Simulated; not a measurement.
**AlH (charge +1): single-point calculation**

System: AlH, charge +1, multiplicity 2.
Method: r2SCAN/cc-pVTZ, UKS.

The geometry is that of the parent species in another charge or spin state. The geometry comes from this level: GFN2-xTB.

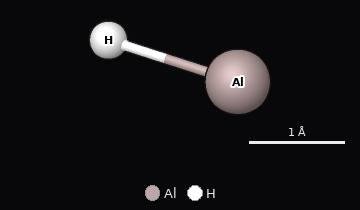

Fig. 1: The input geometry (ball-and-stick view, seen at a tilt). Sticks mark near contacts.

**Input file**
```yaml
crystal:
  periodic: [false, false, false]
  atoms:
    - {symbol: Al, position_ang: [0.000000, 0.000000, 0.000000]}
    - {symbol: H, position_ang: [0.000000, 0.000000, 1.613470]}
basis:
  gaussian:
    orbitals: cc-pVTZ
accuracy: high
total_charge: 1
magnetization:
  spin_polarized: true
  initial_magnetization: 1
hamiltonian:
  xc: r2scan
```

Hardware: 1 thread of Intel Xeon @ 2.50GHz (Skylake/Cascade Lake), 16 GiB of memory available, shared host.

Launch command:
```bash
dft run molecule.yaml --threads 1 --pin off --max-ram 2610MiB --events-out events.jsonl --progress --plain --runs-dir runs
```

**Output**
```
Functional definition: r2SCAN
  name "r2SCAN"
  parameter k0 = 0.174
  parameter k1 = 0.065
  parameter a1 = 4.9479
  exchange = r2scan_x(k0 = k0, k1 = k1, a1 = a1)
  correlation = r2scan_c
632 factors; integrals over basis functions are off by at most 3.7e-9 eV
mean field evaluation 1: about -6601.5570 eV, gradient 1.1e1 eV
mean field evaluation 2: about -6601.7702 eV, gradient 9.2e0 eV
mean field evaluation 4: about -6602.8518 eV, gradient 3.5e-1 eV
mean field evaluation 8: about -6602.8500 eV, gradient 3.5e-3 eV
mean field evaluation 16: about -6602.8500 eV, gradient 5.0e-7 eV
mean field -6602.85000621 eV, -242.6502621558 hartree, gradient 6.3e-8 eV, S^2 0.762627; 0 other end points of the search recorded, 0 dependent functions left out
reference -6602.85000992 eV, -242.6502622922 hartree; 7, 6 occupied and 41, 42 virtual orbitals, 632 factors
Total energy: -6602.85000992 eV, -242.6502622922 hartree
```

**Key numbers**

```tsv
quantity	value
outcome	converged
total energy	−242.650262 hartree
basis functions	48
⟨S²⟩	0.763
SCF solution under orbital rotations	stable
wall time	3.6 s
peak memory	0.18 GiB
```
